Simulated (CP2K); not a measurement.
# 2-ethynylpyridine: N 1s absorption

The N K edge of one free molecule of 2-ethynylpyridine (C₇H₅N), computed by linear-response time-dependent DFT in CP2K (PBE with 45 % exact exchange, aug-cc-pVDZ basis) at a relaxed geometry; the core level is corrected by the GW2X method. Each line is drawn as a Gaussian of 0.5 eV full width. The dashed line marks the ionisation threshold.

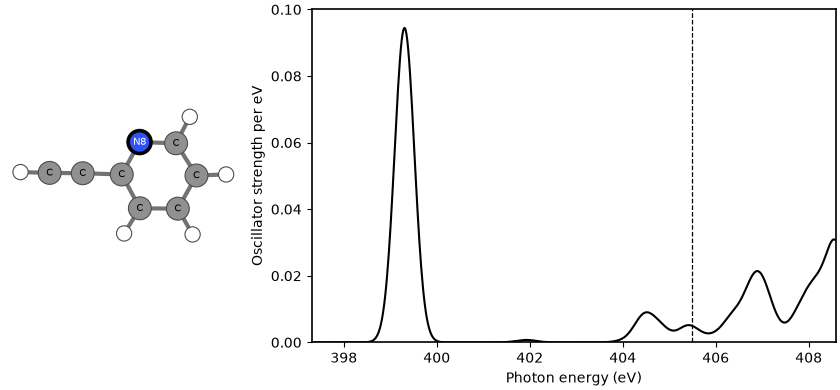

The first maximum lies at 399.3 eV, 6.2 eV below the threshold at 405.5 eV. Vibrations are left out, and the scale can be off by about 1 eV. Lines above the threshold stand for a continuum and depend on the basis set.

Cost of the run (CP2K, core-level spectrum, PBEh(45%), all-electron, C7H5N, 13 atoms, basis aug-cc-pVDZ): 41 s of wall time on 2 threads of Arm Neoverse V2, shared host.
